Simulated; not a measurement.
Density-of-states calculation, with input and output: Pb$_{11}$Si$_{3}$C$_{2}$

System: Pb$_{11}$Si$_{3}$C$_{2}$ (16 atoms in the cell).
Method: DFT PBE, scalar-relativistic, plane waves, PAW, no spin polarisation.

The structure was built on a prototype by a generator; it need not be a known phase. It belongs to a series of runs on one base structure; here: elements placed on the diamond lattice with like neighbours, relaxed. Figures and captions count atoms from 1; the log counts them from 0 in places.

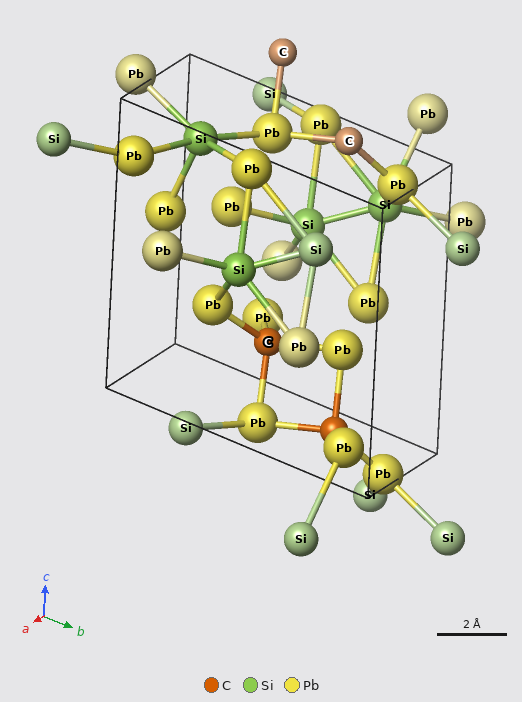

**Figure 1.** The structure (ball-and-stick view of the cell of the calculation, set on other vectors, seen slightly off an axis; neighbours outside the cell are drawn fainter). An atom can appear more than once, as a periodic image.

The input
```yaml
crystal:
  lattice:
    - [-7.177869, 6.387792, -0.212883]
    - [-6.922421, 0.064068, 4.906251]
    - [0.429231, 6.602943, 5.377185]
  atoms:
    - { symbol: C, position: [0.5092886112, 0.0213356789, 0.259509356] }
    - { symbol: C, position: [0.3550682058, 0.8731088561, 0.0922154754] }
    - { symbol: Si, position: [0.0166040525, 0.5140794605, 0.585169226] }
    - { symbol: Si, position: [0.8896039747, 0.3249058488, 0.7938792185] }
    - { symbol: Si, position: [0.3069052716, 0.4638794456, 0.9018956537] }
    - { symbol: Pb, position: [0.041204407, 0.0693190865, 0.1261796512] }
    - { symbol: Pb, position: [0.5179697483, 0.0383429561, 0.9700833502] }
    - { symbol: Pb, position: [0.9636521425, 0.5243964263, 0.9569443309] }
    - { symbol: Pb, position: [0.8533902745, 0.9247058612, 0.5800137473] }
    - { symbol: Pb, position: [0.496024204, 0.5762861205, 0.9796262721] }
    - { symbol: Pb, position: [0.5252634098, 0.4170983929, 0.5513726844] }
    - { symbol: Pb, position: [0.8117003926, 0.8188347186, 0.2579569982] }
    - { symbol: Pb, position: [0.3435848027, 0.8659834393, 0.3797142351] }
    - { symbol: Pb, position: [0.9196060835, 0.3462283138, 0.4320515476] }
    - { symbol: Pb, position: [0.0628509296, 0.892927744, 0.8084702759] }
    - { symbol: Pb, position: [0.3838571157, 0.3288532606, 0.3372395142] }
basis:
  ecutwfc: 420
kpoints:
  mp_grid: { grid: [6, 4, 6] }
hamiltonian:
  xc: pbe
scf:
  occupations: { method: gaussian, width: 0.1 }
  n_extra_bands: 8
output:
  forces: true
  stress: true
  eigenvalues: true
  populations: true
  dos:
    method: { smearing: { sigma: 0.1, scheme: gaussian } }
    projected: true
    de: 0.02
  write_density: true
  write_potential: true
  elf: true
  volumetric_format: npy
```

Run on 4 threads of Intel Xeon (Granite Rapids), 192 GiB of memory available, shared host.

Run as:
```bash
dft run input.yaml --threads 4 --pin off --max-ram 9216MiB --backend cpu --events-out ev --progress --plain --runs-dir out
```

The program's output
```
scf.n_extra_bands = 8 over 87 filled bands (N_el = 174.0): the run solves 95 bands
Engine: dft, x86_64-unknown-linux-gnu
Pseudopotentials: kind: paw
Pseudopotential: C, paw, valence charge 4, recommended cutoff 420 eV (normal), C.paw
Pseudopotential: Si, paw, valence charge 4, recommended cutoff 420 eV (normal), Si.paw
Pseudopotential: Pb, paw, valence charge 14, recommended cutoff 420 eV (normal), Pb.paw
Functional definition: PBE
  parameter kappa = 0.804
  parameter beta = 0.06672455060314922
  exchange = pbe_x(kappa = kappa, mu = beta*pi^2/3)
  correlation = pbe_c(beta = beta)
Crystal: 16 atoms, lattice volume = 491.021 Å³
Basis set: ecut = 420 eV, 9609 PW (Γ), exchange–correlation on 144×120×120 points (8 copies of the dense FFT grid, shifted against one another)
Bands: 95, of which v1, the nominal top of the filled ones, is band 87 counted from 1 (86 counted from 0)
Symmetry: 1 space group operations
Space group: P1 (ITA 1), of the structure as read, at distance tolerance 7.9e-5 Å
k-points: 76 of 144 (time reversal used)
Non-local potential: C, projectors of the file, l = 0: 2, l = 1: 2, l = 2: 1
Non-local potential: Si, projectors of the file, l = 0: 2, l = 1: 2, l = 2: 2
Non-local potential: Pb, projectors of the file, l = 0: 2, l = 1: 2, l = 2: 2, l = 3: 2
PAW form: soft (Blöchl's): semilocal exchange-correlation on the pseudo side does not see the compensation charge
PAW one-centre angular grid: C, 110 points (default); XC on 64 Gauss nodes
PAW one-centre angular grid: Si, 110 points (default); XC on 64 Gauss nodes
PAW one-centre angular grid: Pb, 590 points (default); XC on 64 Gauss nodes
Initial density: superposition of atomic densities (neutral atoms: chi_scale 0, normalization atom), corrected by the library's trained network
Initial wavefunctions: pseudopotential atomic-orbital guess
Functional: x = pbe(κ = 0.804, μ = 0.2195149727645171), c = pbe(β = 0.06672455060314922)
SCF iter   1: F=—  HF=-133369.382817 eV  |F-HF|=—  |Δ(HF+E_count)|=         —  Δρ=1.97e-3  dr2=5.46e-2  ethr=1.77e-3  ⟨swp⟩=6.3  Hψ=29894  notcnv=0
preconditioner: auto → LDOS  [metal: Δε(μ)=0.000 eV  Ē_g=13.495 eV  σ=0.100 eV  W_gap=0.00  n_scr=98 (ndim 8)  ℏωp=22.1 eV  f_vac=0.045  D(μ)=7.28/eV (n_scr^D=36)  β→1.0]
SCF iter   2: F=—  HF=-133369.386624 eV  |F-HF|=—  |Δ(HF+E_count)|=   3.81e-3  Δρ=1.06e-3  dr2=9.41e-3  ethr=3.14e-5  ⟨swp⟩=2.5  Hψ=15501  notcnv=0
SCF iter   3: F=—  HF=-133369.385107 eV  |F-HF|=—  |Δ(HF+E_count)|=   1.52e-3  Δρ=4.78e-4  dr2=2.37e-3  ethr=5.41e-6  ⟨swp⟩=2.0  Hψ=13742  notcnv=0
SCF iter   4: F=—  HF=-133369.384593 eV  |F-HF|=—  |Δ(HF+E_count)|=   5.14e-4  Δρ=1.34e-4  dr2=1.81e-4  ethr=1.36e-6  ⟨swp⟩=2.0  Hψ=12773  notcnv=0
SCF iter   5: F=—  HF=-133369.384568 eV  |F-HF|=—  |Δ(HF+E_count)|=   2.51e-5  Δρ=3.20e-5  dr2=1.18e-5  ethr=1.04e-7  ⟨swp⟩=3.0  Hψ=15451  notcnv=0
SCF iter   6: F=—  HF=-133369.384353 eV  |F-HF|=—  |Δ(HF+E_count)|=   2.14e-4  Δρ=8.02e-6  dr2=4.45e-7  ethr=6.77e-9  ⟨swp⟩=2.0  Hψ=13485  notcnv=0
SCF iter   7: F=-133369.384353 eV  HF=-133369.384353 eV  |F-HF|=2.56e-9  |Δ(HF+E_count)|=   9.78e-8  Δρ=2.50e-6  dr2=4.28e-8  ethr=5.75e-11  ⟨swp⟩=17.0  Hψ=65237  notcnv=0
SCF 1 converged in 7 iterations: F = -133369.384353 eV  dr2 = 4.28e-8
  greatest PAW one-centre occupation: 0.979 electrons in one spin orbital (limit 2), on the Pb atom at site 6 (counted from 0), in its partial waves of l = 2
```

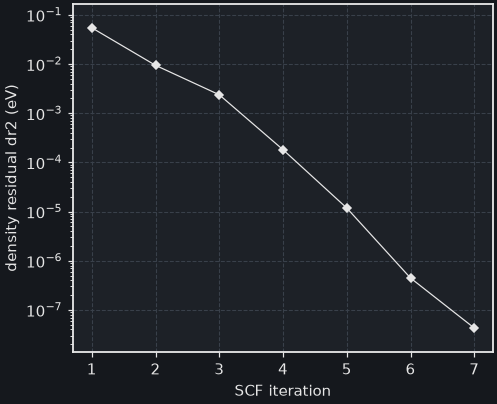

**Figure 2.** Convergence of the self-consistent field: density residual dr2 against the SCF iteration. The residual falls at every step.

```
SCF converged after 7 iterations
Free energy (F): -133369.384353 eV
Harris-Foulkes:  -133369.384353 eV  (|F-HF|=2.56e-9)
Internal energy: -133369.347613 eV  (E = F + TS)
E sigma→0 (E₀):  -133369.365983 eV
Entropy (-TS):   -0.036740 eV (-2.296 meV/atom)
Fermi energy:    7.709775 eV
--- Per-component energies (eV) ---
  E_band       = -824.355496
  E_kinetic    = 3458.565465
  E_local      = -14617.095553  (includes V_loc(G=0)·N_el)
  E_nonlocal   = 3981.331725
  E_hartree    = 5886.413901
  E_xc         = -2676.261889
  E_vxc        = -1698.778401  (∫ρ·V_xc dr)
  E_paw        = -116208.143761  (= ΣΔE_a)
  E_vpaw       = -3721.202863  (= ΣTr[D̂ρ^β])
  E_aug_tail   = 0.000562  (compensation charges beyond the density's cutoff)
  E_ewald      = -13194.158063
  E_smearing   = -0.036740  (= −TS)
  E_closure    = 0.000000  (closes the sum)
  Σ components = -133369.384353   (vs F -133369.384353, Δ=0.00e0)
--- Forces (eV/Å), atoms counted from 1 ---
  atom   1  C      0.00384533     0.00368541     0.06036546
  atom   2  C     -0.01610657    -0.02584091    -0.03324019
  atom   3  Si     0.03356424     0.01025640     0.01735435
  atom   4  Si    -0.00968506     0.04164519     0.04999195
  atom   5  Si    -0.00793387     0.01865717    -0.02133444
  atom   6  Pb     0.02673931     0.00918845     0.02539456
  atom   7  Pb    -0.02127582    -0.02116587     0.00459863
  atom   8  Pb    -0.00105058     0.01310402     0.00257012
  atom   9  Pb    -0.04146321     0.01342611     0.02866953
  atom  10  Pb     0.00589355     0.00492777     0.01792094
  atom  11  Pb     0.04392077    -0.00982681     0.00498205
  atom  12  Pb    -0.00631323     0.01880554    -0.05004073
  atom  13  Pb     0.02819772    -0.00429194     0.00506887
  atom  14  Pb    -0.04401794    -0.03291561    -0.07279685
  atom  15  Pb     0.00994677    -0.03749715    -0.00941372
  atom  16  Pb    -0.00427848    -0.00214624    -0.03006219
  max |Σ_I F_I| component: 2.83e-5 eV/Å
--- Stress (GPa, compression-positive) ---
        0.102467      -0.014248      -0.013334
       -0.014248      -0.169940       0.018129
       -0.013334       0.018129       0.005422
  P = ⅓ Tr σ = -0.0207 GPa (-0.207 kbar)
--- Band table (eV; the first three rows and the last of 76) ---
  k-point 0: bands = ["-9.3422", "-9.3189", "-9.3045", "-9.2909", "-9.2818", "-9.2630", "-9.2541", "-9.2511", "-9.2446", "-9.2379", "-9.2165", "-9.2080", "-9.2026", "-9.1987", "-9.1879", "-9.1766", "-9.1745", "-9.1565", "-9.1506", "-9.1470", "-9.1399", "-9.1318", "-9.1185", "-9.1144", "-9.1098", "-9.1075", "-9.1035", "-9.0997", "-9.0850", "-9.0755", "-9.0742", "-9.0682", "-9.0545", "-9.0480", "-9.0455", "-9.0381", "-9.0318", "-9.0254", "-9.0178", "-9.0080", "-8.9967", "-8.9937", "-8.9879", "-8.9824", "-8.9682", "-8.9612", "-8.9541", "-8.9466", "-8.9414", "-8.9253", "-8.9176", "-8.8954", "-8.8856", "-8.8478", "-8.8066", "-4.2495", "-2.7023", "-2.6309", "-1.4339", "-1.3462", "-1.2640", "-0.8993", "-0.7735", "-0.5821", "-0.3520", "-0.0479", "0.6893", "0.9318", "1.4528", "2.2818", "3.0964", "4.5477", "4.8635", "5.2076", "5.4291", "5.4751", "5.5551", "5.7201", "5.8603", "6.0760", "6.2618", "6.4593", "6.7525", "6.8144", "7.2029", "7.2387", "7.5642", "7.8959", "8.1260", "8.2753", "8.6023", "8.7295", "8.8511", "8.9474", "9.3441"]
  k-point 1: bands = ["-9.3450", "-9.3153", "-9.3036", "-9.2895", "-9.2803", "-9.2643", "-9.2552", "-9.2521", "-9.2437", "-9.2380", "-9.2189", "-9.2091", "-9.2034", "-9.1968", "-9.1903", "-9.1774", "-9.1722", "-9.1575", "-9.1534", "-9.1439", "-9.1393", "-9.1304", "-9.1191", "-9.1157", "-9.1128", "-9.1073", "-9.1035", "-9.0980", "-9.0848", "-9.0771", "-9.0747", "-9.0675", "-9.0580", "-9.0465", "-9.0402", "-9.0382", "-9.0311", "-9.0219", "-9.0186", "-9.0095", "-8.9979", "-8.9947", "-8.9875", "-8.9817", "-8.9694", "-8.9623", "-8.9533", "-8.9468", "-8.9403", "-8.9256", "-8.9173", "-8.8939", "-8.8845", "-8.8497", "-8.8062", "-4.2210", "-2.7938", "-2.5870", "-1.5875", "-1.4023", "-1.2552", "-1.0241", "-0.6302", "-0.3827", "-0.2237", "-0.0196", "0.5472", "1.0586", "1.5585", "2.1139", "3.1409", "4.6311", "4.7312", "4.9792", "5.0962", "5.4734", "5.5799", "5.7573", "5.9327", "6.1278", "6.2160", "6.5984", "6.7082", "6.8703", "6.9561", "7.4896", "7.5777", "7.7682", "8.0504", "8.2483", "8.5940", "8.8244", "9.0279", "9.2415", "9.3846"]
  k-point 2: bands = ["-9.3490", "-9.3137", "-9.2993", "-9.2830", "-9.2767", "-9.2654", "-9.2601", "-9.2531", "-9.2440", "-9.2372", "-9.2242", "-9.2100", "-9.2084", "-9.1986", "-9.1894", "-9.1768", "-9.1696", "-9.1582", "-9.1519", "-9.1429", "-9.1354", "-9.1306", "-9.1231", "-9.1181", "-9.1143", "-9.1076", "-9.1045", "-9.0972", "-9.0856", "-9.0780", "-9.0758", "-9.0673", "-9.0612", "-9.0462", "-9.0399", "-9.0330", "-9.0265", "-9.0201", "-9.0175", "-9.0080", "-8.9998", "-8.9958", "-8.9891", "-8.9811", "-8.9710", "-8.9621", "-8.9549", "-8.9448", "-8.9377", "-8.9258", "-8.9176", "-8.8914", "-8.8827", "-8.8537", "-8.8054", "-4.1567", "-2.9317", "-2.5573", "-1.7868", "-1.4385", "-1.3737", "-0.9789", "-0.5863", "-0.1422", "-0.0126", "0.1076", "0.5069", "1.2681", "1.5021", "1.9448", "3.1627", "4.6198", "4.7149", "4.8094", "4.8565", "5.2160", "5.3721", "5.5451", "5.8576", "6.2211", "6.3961", "6.5707", "6.7904", "6.8599", "7.1899", "7.3174", "7.4317", "7.8441", "7.9976", "8.4246", "8.7773", "8.9806", "9.2172", "9.4668", "9.6332"]
  k-point 75: bands = ["-9.3487", "-9.3134", "-9.2934", "-9.2887", "-9.2718", "-9.2698", "-9.2626", "-9.2484", "-9.2380", "-9.2308", "-9.2239", "-9.2060", "-9.2033", "-9.1892", "-9.1849", "-9.1821", "-9.1707", "-9.1696", "-9.1648", "-9.1525", "-9.1410", "-9.1335", "-9.1236", "-9.1141", "-9.1105", "-9.1074", "-9.1004", "-9.0964", "-9.0961", "-9.0828", "-9.0730", "-9.0719", "-9.0546", "-9.0433", "-9.0410", "-9.0385", "-9.0209", "-9.0188", "-9.0177", "-9.0107", "-8.9952", "-8.9925", "-8.9865", "-8.9769", "-8.9672", "-8.9570", "-8.9547", "-8.9459", "-8.9413", "-8.9289", "-8.9174", "-8.9035", "-8.8861", "-8.8453", "-8.8074", "-4.0045", "-3.2017", "-2.4302", "-2.1485", "-1.3095", "-1.2506", "-0.9335", "-0.7927", "-0.4914", "0.0556", "0.3511", "1.0349", "1.3382", "1.6660", "2.1844", "3.2541", "4.1925", "4.5205", "4.6967", "4.9714", "5.1133", "5.3658", "5.5413", "5.8539", "6.0654", "6.2551", "6.4180", "6.6775", "6.7345", "6.7669", "7.0586", "7.1674", "7.7546", "7.8404", "8.4824", "8.7606", "9.1630", "9.2783", "9.8027", "9.8751"]
--- Löwdin populations: 16 sites ---
  site symbol       q [e]
     0      C      4.7624
     1      C      4.7516
     2     Si      4.1191
     3     Si      4.1144
     4     Si      4.2184
     5     Pb     13.7239
     6     Pb     13.5213
     7     Pb     13.8719
     8     Pb     13.9636
     9     Pb     13.6466
    10     Pb     13.9438
    11     Pb     13.7152
    12     Pb     13.5647
    13     Pb     13.9310
    14     Pb     13.8896
    15     Pb     13.6835
  spilling = 0.003328 (of n_electrons = 174.000000)
```

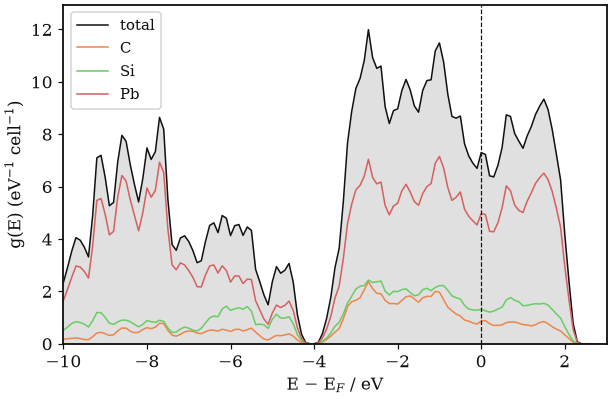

**Figure 3.** Density of states (projected on Löwdin-orthogonalised atomic shells), with energies from the Fermi level. There are states at the Fermi level: a metal at this level of theory.

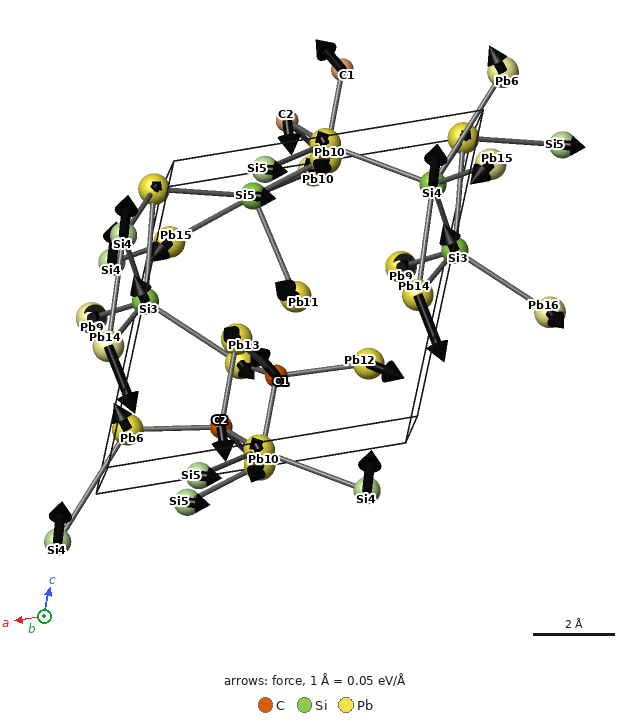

**Figure 4.** Forces on the atoms as black arrows (ball-and-stick view of the cell of the calculation, set on other vectors, seen at an oblique angle; neighbours outside the cell are drawn fainter; atoms are numbered from 1 in the order of the input). The largest act on Pb14 (0.09 eV/Å); Si4 (0.07 eV/Å); C1 (0.06 eV/Å); Pb9, Pb12 (0.05 eV/Å), among others. The geometry is not a stationary point of this energy.

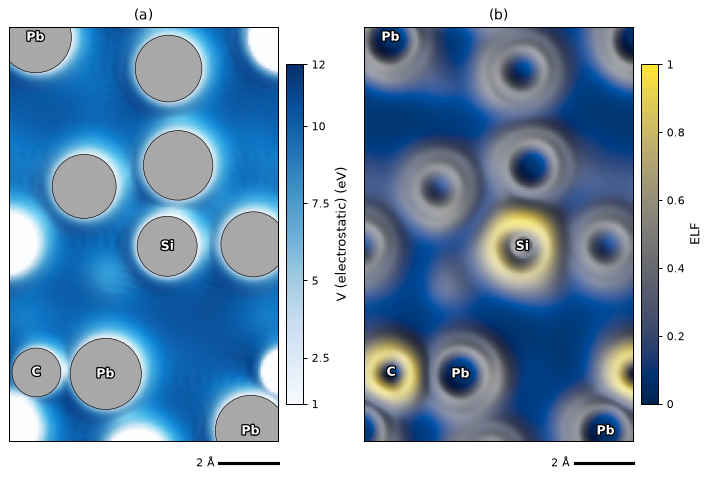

**Figure 5.** (a) electrostatic potential energy of an electron; (b) ELF on the (110) plane of the conventional cell. Grey discs, where drawn, cover atomic cores. Pb–C (2.38 Å): the ELF is about 0.35 at the midpoint. Outside the cores the potential energy rises away from the atoms and is highest about 2.3 Å from the nearest atoms; outside the discs it spans about 10 eV, and its zero is arbitrary. The fields are those of the smooth PAW valence density.

Summary

- outcome: converged
- space group (tolerance 0.01 Å): P1 (1)
- electrons treated: 174
- free energy: −133369.3844 eV
- Fermi energy: 7.710 eV
- gap on the k-point mesh: none (metallic)
- pressure: −0.02 GPa
- largest force (length of the vector): 0.091 eV/Å
- wall time: 78 s (CPU time 5.1 min)
- peak memory: 2.9 GiB

Notes

Spin–orbit coupling is left out, which matters for Pb.
